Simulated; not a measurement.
**Geometry relaxation, with input and output: Rh**

The run: geometry relaxation of Rh (Fm-3m, 1 atom in the cell). Method and program: DFT, r2SCAN, PAW with the program's default frozen-core files, scalar-relativistic, no spin polarisation.

The structure was built on a prototype by a generator; it need not be a known phase. It belongs to a series of runs on one base structure; here: bulk cell relaxed. Figures and captions count atoms from 1; the log counts them from 0 in places.

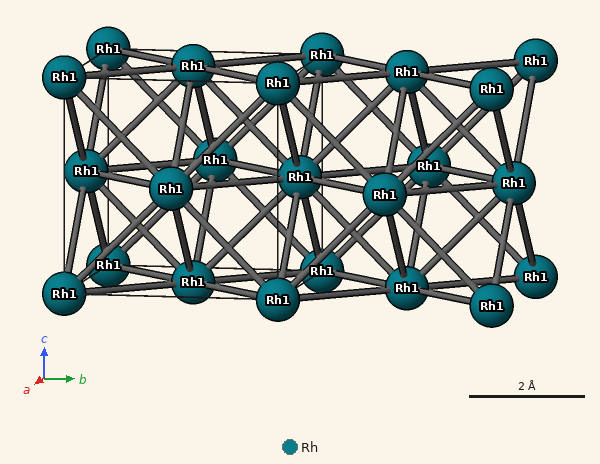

The structure as given in the input (ball-and-stick view of the cell 4 times as large as that of the calculation, set on its symmetry axes, repeated 1 × 2 × 1, seen slightly off an axis; atoms are numbered from 1 in the order of the input). Near neighbours in the crystal (not all of them lie inside the picture): Rh has 12 Rh at 2.69 Å.

**The input**
```yaml
crystal:
  lattice:
    - [0.0, 1.9014762304, 1.9014762304]
    - [1.9014762304, 0.0, 1.9014762304]
    - [1.9014762304, 1.9014762304, 0.0]
  atoms:
    - { symbol: Rh, position: [0.0, 0.0, 0.0] }
kpoints:
  mp_grid: { grid: [20, 20, 20] }
scf:
  occupations: { method: fermi_dirac, width: 0.1 }
hamiltonian:
  xc: r2scan
  pseudopotentials: { kind: paw }
output:
  forces: true
  stress: true
relax:
  f_tol: 0.005
  max_steps: 40
  cell: {}
```

Machine: 2 threads of Intel Xeon (Sapphire Rapids), 64 GiB of memory available, shared host.

Launched with:
```bash
dft run input.yaml --threads 2 --pin off --max-ram 4096MiB --backend cpu --events-out ev --progress --plain --runs-dir out
```

**What the program printed**
```
Engine: dft, x86_64-unknown-linux-gnu
Pseudopotentials: kind: paw
Pseudopotential: Rh, paw, valence charge 17, recommended cutoff 500 eV (meta_gga), Rh.paw
Functional definition: r2SCAN
  parameter k0 = 0.174
  parameter k1 = 0.065
  parameter a1 = 4.9479
  exchange = r2scan_x(k0 = k0, k1 = k1, a1 = a1)
  correlation = r2scan_c
Crystal: 1 atoms, lattice volume = 13.750 Å³
Basis set: ecut = 500 eV, 339 PW (Γ), exchange–correlation on 80×80×80 points (64 copies of the dense FFT grid, shifted against one another)
Bands: 13, of which v1, the nominal top of the filled ones, is band 9 counted from 1 (8 counted from 0)
Symmetry: 48 space group operations
Space group: Fm-3m (ITA 225), of the structure as read, at distance tolerance 2.4e-5 Å
k-points: 256 of 8000
Non-local potential: Rh, projectors of the file, l = 0: 3, l = 1: 2, l = 2: 2, l = 3: 1
PAW form: soft (Blöchl's): semilocal exchange-correlation on the pseudo side does not see the compensation charge
PAW frozen core: Rh, regenerated for the run's functional (the file was generated under x = pbe(κ = 0.804, μ = 0.2195149727645171), c = pbe(β = 0.06672455060314922))
PAW one-centre angular grid: Rh, 590 points (default); XC on 160 Gauss nodes
Initial density: superposition of atomic densities (neutral atoms: chi_scale 0, normalization atom), corrected by the library's trained network
Initial wavefunctions: pseudopotential atomic-orbital guess
Functional: x = r2scan, c = r2scan; τ floored in thin density (d = 2e-4 eV/Å³)
SCF iter   1: F=—  HF=-6415.282819 eV  |F-HF|=—  |Δ(HF+E_count)|=         —  Δρ=1.02e-2  dr2=4.13e-3  dr2_τ=9.70e-3  ethr=1.77e-3  ⟨swp⟩=5.3  Hψ=18861  notcnv=0
preconditioner: auto → none  [metal: Δε(μ)=0.019 eV  Ē_g=14.620 eV  σ=0.100 eV  W_gap=0.05  n_scr=0 (ndim 8)  ℏωp=30.0 eV  f_vac=0.000  D(μ)=1.23/eV (n_scr^D=14)]
SCF iter   2: F=—  HF=-6415.293804 eV  |F-HF|=—  |Δ(HF+E_count)|=   1.10e-2  Δρ=5.49e-3  dr2=1.22e-3  dr2_τ=2.14e-4  ethr=2.43e-5  ⟨swp⟩=2.0  Hψ=7657  notcnv=0
SCF iter   3: F=—  HF=-6415.294137 eV  |F-HF|=—  |Δ(HF+E_count)|=   3.33e-4  Δρ=5.40e-4  dr2=1.46e-5  dr2_τ=1.11e-5  ethr=7.16e-6  ⟨swp⟩=2.3  Hψ=5618  notcnv=0
SCF iter   4: F=—  HF=-6415.294153 eV  |F-HF|=—  |Δ(HF+E_count)|=   1.55e-5  Δρ=1.48e-4  dr2=2.54e-6  dr2_τ=2.35e-7  ethr=8.58e-8  ⟨swp⟩=3.0  Hψ=6222  notcnv=0
SCF iter   5: F=—  HF=-6415.294154 eV  |F-HF|=—  |Δ(HF+E_count)|=   7.89e-7  Δρ=6.97e-5  dr2=2.82e-7  dr2_τ=5.51e-8  ethr=1.49e-8  ⟨swp⟩=2.1  Hψ=4417  notcnv=0
SCF iter   6: F=-6415.294154 eV  HF=-6415.294154 eV  |F-HF|=7.76e-9  |Δ(HF+E_count)|=   9.08e-7  Δρ=7.61e-6  dr2=5.81e-9  dr2_τ=4.65e-10  ethr=5.88e-10  ⟨swp⟩=4.5  Hψ=11288  notcnv=0
SCF 1 converged in 6 iterations: F = -6415.294154 eV  dr2 = 5.81e-9
  greatest PAW one-centre occupation: 1.000 electrons in one spin orbital (limit 2), on the Rh atom at site 0 (counted from 0), in its partial waves of l = 0
relax step   1: F+E_penalty+E_count = -6415.29415446 eV  Δ(F+E_penalty+E_count) = +0.000e0 eV  max|allowed force component| = 0.000e0 eV/Å  Δτ_max = 0.0000 Å  P = -0.331 GPa  Ω = 13.750 Å³  (6 SCF iters, dr2 threshold 1.00e-7 eV, accepted)
Crystal: 1 atoms, lattice volume = 13.720 Å³
Initial density: handed on by an earlier stage of this run
Initial wavefunctions: those handed on with the density
iter 1 solved again at ethr=1.26e-7 eV; its pass at ethr=3.10e-3 eV (dr2=2.15e-5 eV) is discarded
SCF iter   1: F=—  HF=-6415.294014 eV  |F-HF|=—  |Δ(HF+E_count)|=         —  Δρ=3.95e-4  dr2=2.12e-5  dr2_τ=1.46e-4  ethr=1.26e-7  ⟨swp⟩=2.0  Hψ=21819  notcnv=0
preconditioner: auto → none  [metal: Δε(μ)=0.008 eV  Ē_g=14.635 eV  σ=0.100 eV  W_gap=0.02  n_scr=0 (ndim 8)  ℏωp=30.1 eV  f_vac=0.000  D(μ)=1.21/eV (n_scr^D=14)]
SCF iter   2: F=—  HF=-6415.294170 eV  |F-HF|=—  |Δ(HF+E_count)|=   1.56e-4  Δρ=3.25e-4  dr2=1.19e-5  dr2_τ=1.66e-6  ethr=1.24e-7  ⟨swp⟩=2.1  Hψ=5106  notcnv=0
SCF iter   3: F=—  HF=-6415.294166 eV  |F-HF|=—  |Δ(HF+E_count)|=   3.37e-6  Δρ=1.03e-4  dr2=9.47e-7  dr2_τ=1.13e-7  ethr=6.99e-8  ⟨swp⟩=2.3  Hψ=4701  notcnv=0
SCF iter   4: F=—  HF=-6415.294166 eV  |F-HF|=—  |Δ(HF+E_count)|=   5.88e-8  Δρ=4.56e-5  dr2=2.76e-7  dr2_τ=1.14e-8  ethr=5.57e-9  ⟨swp⟩=2.1  Hψ=5156  notcnv=0
SCF iter   5: F=-6415.294166 eV  HF=-6415.294166 eV  |F-HF|=4.69e-8  |Δ(HF+E_count)|=   5.06e-8  Δρ=2.30e-5  dr2=7.02e-8  dr2_τ=2.02e-9  ethr=5.88e-10  ⟨swp⟩=4.0  Hψ=9815  notcnv=0
SCF 2 converged in 5 iterations: F = -6415.294166 eV  dr2 = 7.02e-8
relax step   2: F+E_penalty+E_count = -6415.29416629 eV  Δ(F+E_penalty+E_count) = -1.183e-5 eV  max|allowed force component| = 0.000e0 eV/Å  Δτ_max = 0.0000 Å  P = +0.277 GPa  Ω = 13.720 Å³  energy of the carried Pulay correction = +6.678e-6 eV  (5 SCF iters, dr2 threshold 1.00e-7 eV, accepted)
Crystal: 1 atoms, lattice volume = 13.734 Å³
iter 1 solved again at ethr=1.97e-8 eV; its pass at ethr=3.10e-3 eV (dr2=3.35e-6 eV) is discarded
SCF iter   1: F=—  HF=-6415.294143 eV  |F-HF|=—  |Δ(HF+E_count)|=         —  Δρ=1.57e-4  dr2=3.32e-6  dr2_τ=3.08e-5  ethr=1.97e-8  ⟨swp⟩=2.0  Hψ=21865  notcnv=0
preconditioner: auto → none  [metal: Δε(μ)=0.008 eV  Ē_g=14.620 eV  σ=0.100 eV  W_gap=0.02  n_scr=0 (ndim 8)  ℏωp=30.1 eV  f_vac=0.000  D(μ)=1.21/eV (n_scr^D=14)]
SCF iter   2: F=—  HF=-6415.294176 eV  |F-HF|=—  |Δ(HF+E_count)|=   3.31e-5  Δρ=1.43e-4  dr2=2.34e-6  dr2_τ=2.94e-7  ethr=1.95e-8  ⟨swp⟩=2.1  Hψ=5194  notcnv=0
SCF iter   3: F=—  HF=-6415.294175 eV  |F-HF|=—  |Δ(HF+E_count)|=   6.49e-7  Δρ=4.96e-5  dr2=2.37e-7  dr2_τ=2.48e-8  ethr=1.37e-8  ⟨swp⟩=2.1  Hψ=4579  notcnv=0
SCF iter   4: F=-6415.294175 eV  HF=-6415.294175 eV  |F-HF|=3.59e-8  |Δ(HF+E_count)|=   2.93e-8  Δρ=2.01e-5  dr2=5.30e-8  dr2_τ=2.39e-9  ethr=5.88e-10  ⟨swp⟩=4.0  Hψ=11105  notcnv=0
SCF 3 converged in 4 iterations: F = -6415.294175 eV  dr2 = 5.30e-8
relax step   3: F+E_penalty+E_count = -6415.29417497 eV  Δ(F+E_penalty+E_count) = -8.679e-6 eV  max|allowed force component| = 0.000e0 eV/Å  Δτ_max = 0.0000 Å  P = -0.000 GPa  Ω = 13.734 Å³  energy of the carried Pulay correction = +3.642e-6 eV  (4 SCF iters, dr2 threshold 1.00e-7 eV, accepted)
Initial wavefunctions: pseudopotential atomic-orbital guess (no wavefunctions were taken with the density)
iter 1 solved again at ethr=3.69e-8 eV; its pass at ethr=3.10e-3 eV (dr2=6.27e-6 eV) is discarded
SCF iter   1: F=—  HF=-6415.294172 eV  |F-HF|=—  |Δ(HF+E_count)|=         —  Δρ=2.09e-5  dr2=5.49e-8  dr2_τ=3.98e-9  ethr=3.69e-8  ⟨swp⟩=2.9  Hψ=27638  notcnv=0
preconditioner: auto → none  [metal: Δε(μ)=0.008 eV  Ē_g=14.621 eV  σ=0.100 eV  W_gap=0.02  n_scr=0 (ndim 8)  ℏωp=30.1 eV  f_vac=0.000  D(μ)=1.21/eV (n_scr^D=14)]
SCF iter   2: F=—  HF=-6415.294171 eV  |F-HF|=—  |Δ(HF+E_count)|=   7.89e-7  Δρ=7.00e-6  dr2=3.84e-9  dr2_τ=2.28e-9  ethr=3.23e-10  ⟨swp⟩=2.1  Hψ=5260  notcnv=0
SCF iter   3: F=—  HF=-6415.294171 eV  |F-HF|=—  |Δ(HF+E_count)|=  4.15e-10  Δρ=2.33e-6  dr2=2.41e-10  dr2_τ=8.96e-11  ethr=2.26e-11  ⟨swp⟩=2.3  Hψ=4807  notcnv=0
SCF iter   4: F=—  HF=-6415.294171 eV  |F-HF|=—  |Δ(HF+E_count)|=  2.46e-10  Δρ=4.07e-7  dr2=1.70e-11  dr2_τ=5.79e-12  ethr=1.42e-12  ⟨swp⟩=2.8  Hψ=5839  notcnv=0
SCF iter   5: F=-6415.294171 eV  HF=-6415.294171 eV  |F-HF|=0.00e0  |Δ(HF+E_count)|=  4.55e-12  Δρ=1.56e-7  dr2=2.05e-12  dr2_τ=4.03e-13  ethr=1.00e-12  ⟨swp⟩=5.0  Hψ=12126  notcnv=0
SCF 4 converged in 5 iterations: F = -6415.294171 eV  dr2 = 2.05e-12
relax step   4: F+E_penalty+E_count = -6415.29417094 eV  Δ(F+E_penalty+E_count) = +4.035e-6 eV  max|allowed force component| = 0.000e0 eV/Å  Δτ_max = 0.0000 Å  P = -0.001 GPa  Ω = 13.734 Å³  stress off target by 7.61e-4 GPa  SCF on the basis re-selected at this cell (its energy is not comparable with the rows above)  (5 SCF iters)
```

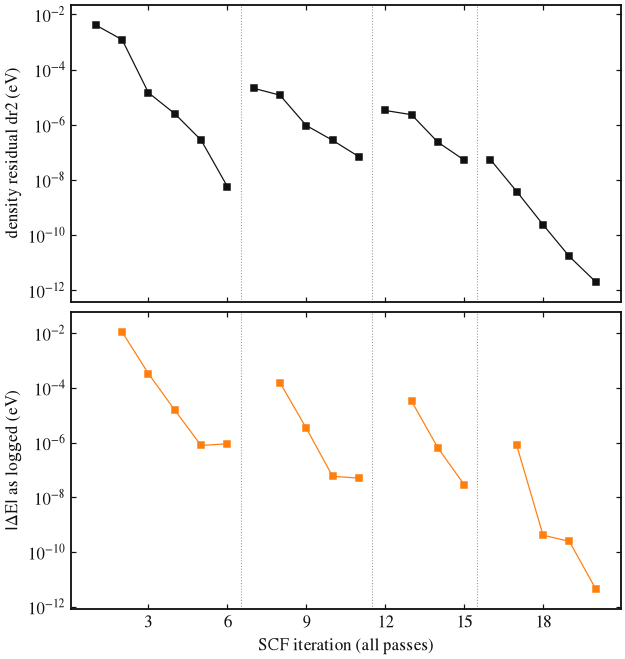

Convergence of the self-consistent field: density residual dr2 and size of the energy change against the SCF iteration. The dotted lines part the SCF passes of the relaxation: geometry steps, rejected trials and re-solves on a re-selected basis. The passes take 6, 5, 4 and 5 iterations.

```
basis re-selected at this cell: Δ(F+E_penalty+E_count) = +4.035e-6 eV, ΔP = -0.001 GPa vs the last step (what re-selecting the basis moved, of the pressure what is left beyond the Pulay correction that the steps carried, after the strain that the cell walked since its last selection, with what the two solves' SCF thresholds leave and, on support functions, any second-order correction that the steps lacked; it is no measure of the basis error at this ecutwfc). This SCF's stress stands 7.61e-4 GPa from its target on what of the cell is left free (relax.cell.stress_tol is 5.00e-2 GPa) and its largest allowed force component is 0.00e0 eV/Å (relax.f_tol is 5.00e-3 eV/Å): within both
SCF converged after 5 iterations
Free energy (F): -6415.294171 eV
Harris-Foulkes:  -6415.294171 eV  (|F-HF|=0.00e0)
Internal energy: -6415.253012 eV  (E = F + TS)
E sigma→0 (E₀):  -6415.273592 eV
Entropy (-TS):   -0.041158 eV (-41.158 meV/atom)
Fermi energy:    22.231533 eV
--- Per-component energies (eV) ---
  E_band       = -101.914093
  E_kinetic    = 573.229149
  E_local      = -1562.895487  (includes V_loc(G=0)·N_el)
  E_nonlocal   = 355.383636
  E_hartree    = 550.004436
  E_xc         = -216.828054
  E_vxc        = -314.153044  (∫ρ·V_xc dr)
  E_paw        = -3604.222958  (= ΣΔE_a)
  E_vpaw       = -274.739420  (= ΣTr[D̂ρ^β])
  E_aug_tail   = 0.000691  (compensation charges beyond the density's cutoff)
  E_vtau       = 21.251449  (kinetic-family band-sum trace: ∫τ·v_τ [+ j·A + Jᵃ·Aᵃ] dr)
  E_ewald      = -2509.554465
  E_core_change = -0.369959  (= ΣΔE_core)
  E_smearing   = -0.041158  (= −TS)
  E_closure    = 0.000000  (closes the sum)
  Σ components = -6415.294171   (vs F -6415.294171, Δ=0.00e0)
--- Forces (eV/Å), atoms counted from 1 ---
  atom   1  Rh    -0.00000000     0.00000000    -0.00000000
  max |Σ_I F_I| component: 7.40e-32 eV/Å
--- Stress (GPa, compression-positive) ---
       -0.000761      -0.000000      -0.000000
       -0.000000      -0.000761      -0.000000
       -0.000000      -0.000000      -0.000761
  P = ⅓ Tr σ = -0.0008 GPa (-0.008 kbar)
--- Relaxed structure (3 steps of the walk, 3 accepted, 1 SCFs on fresh bases) ---
  F+E_penalty+E_count = -6415.29417094 eV   max|allowed force component| = 0.000e0 eV/Å   (the final SCF, on the basis selected at the relaxed cell)
  cell:  # Å, volume = 13.7337 Å³
    - [5.095372032895588e-35, 1.9007250612947855, 1.9007250612947855]
    - [1.9007250612947855, -1.528611609868677e-34, 1.9007250612947855]
    - [1.9007250612947855, 1.9007250612947855, 3.0572232197373535e-34]
  atoms:
    - { symbol: Rh, position: [0.0, 0.0, 0.0] }
```

**Trajectory as extended XYZ (Å, eV, eV/Å), 4 frames, from step=1 to step=4**
```
1
Lattice="0.0000 1.9015 1.9015 1.9015 0.0000 1.9015 1.9015 1.9015 0.0000" Properties=species:S:1:pos:R:3:forces:R:3 step=1 energy=-6415.29415 pressure_GPa=-0.33
Rh    0.0000    0.0000    0.0000    0.0000   0.0000   0.0000
1
Lattice="0.0000 1.9001 1.9001 1.9001 0.0000 1.9001 1.9001 1.9001 0.0000" Properties=species:S:1:pos:R:3:forces:R:3 step=2 energy=-6415.29417 pressure_GPa=0.28
Rh    0.0000    0.0000    0.0000    0.0000   0.0000   0.0000
1
Lattice="0.0000 1.9007 1.9007 1.9007 0.0000 1.9007 1.9007 1.9007 0.0000" Properties=species:S:1:pos:R:3:forces:R:3 step=3 energy=-6415.29417 pressure_GPa=-0.00
Rh    0.0000    0.0000    0.0000    0.0000   0.0000   0.0000
1
Lattice="0.0000 1.9007 1.9007 1.9007 0.0000 1.9007 1.9007 1.9007 0.0000" Properties=species:S:1:pos:R:3:forces:R:3 step=4 energy=-6415.29417 pressure_GPa=-0.00
Rh    0.0000    0.0000    0.0000    0.0000   0.0000   0.0000
```

**Summary**

| quantity | value |
| --- | --- |
| outcome | converged |
| space group (tolerance 0.01 Å) | Fm-3m (225) |
| electrons treated | 17 |
| free energy | −6415.2942 eV |
| Fermi energy | 22.232 eV |
| pressure | 0.00 GPa |
| final volume | 13.73 Å³ |
| largest force (length of the vector) at the end | under 0.001 eV/Å |
| final cell | a = 2.688 Å, b = 2.688 Å, c = 2.688 Å, α = 60.00°, β = 60.00°, γ = 60.00° |
| wall time | 7 s (CPU time 13 s) |
| peak memory | 0.43 GiB |
